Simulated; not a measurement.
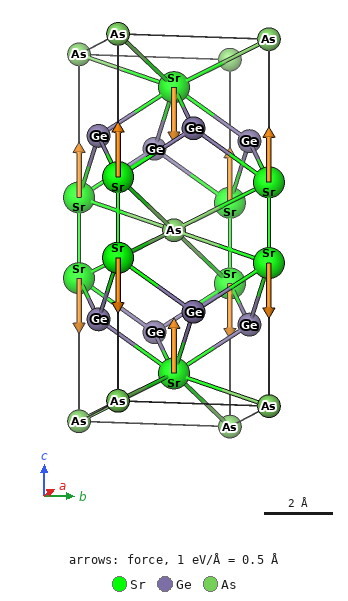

Starting geometry of a crystal of Sr2Ge2As (a generated structure, set up in I4/mmm) (coarse preliminary run) with the computed forces as orange arrows. The picture is a ball-and-stick view of the conventional cell (2 times the calculation's cell), seen from a free direction. Lengths and directions refer to the drawn axes.

Computed with DFT PBE, scalar-relativistic, plane waves, PAW. Set-up: plane-wave cutoff 420 eV; k-point mesh 6 × 6 × 6; occupations gaussian; smearing width 0.1 eV; no spin polarisation; cell and atoms relaxed; force threshold 0.04 eV/Å; at most 70 steps.

Question: What follows when this structure is relaxed?

Answer: It isn't relaxed: the largest force vector, on Sr atoms, is 3.35 eV/Å. Measured relative to the changing cell, the final displacements run against the starting forces (cosine between the two patterns −1.00). The largest moves relative to the cell, 0.22 Å, are those of Sr atoms. Ge and As stay in place. The drawn cell changes as follows: a = b 4.602 → 3.856 Å (−16.2 %), c 10.935 → 18.424 Å (+68.5 %); the volume changes by +18.3 %. Near-neighbour distances that change, for instance: Sr–Sr 2.406 → 3.612 Å, Ge–Sr 2.764 → 3.399 Å, Ge–Ge 3.254 → 2.726 Å, As–Sr 3.469 → 3.270 Å. Among the angles between lasting bonds that change: Sr–Ge–Sr 112.7° → 69.1°, Sr–Ge–Sr 107.9° → 132.7°. The space group stays I4/mmm (No. 139). Over 18 accepted moves (22 points after the start) the energy falls by 1233 meV per atom. The largest force component goes from 3.4 to 0.0033 eV/Å. The pressure goes from 13.78 to 0.03 GPa. The line search rejected the trial step at point 9 of the run. At 3 points the geometry stayed and the basis and grid were re-selected for the new cell (energy shift of 181 meV per atom at most each time).

The PBE cell relaxation behind this (5 atoms in its input) took 4.8 min on one thread of Intel Xeon Platinum 8259CL (Skylake/Cascade Lake), with a peak memory of 0.79 GiB. The command was `dft run input.yaml --threads 1 --pin off --max-ram 2560MiB --backend cpu --events-out ev --progress --plain --runs-dir out`. The host was shared, so the time is rough. The program was a development build.
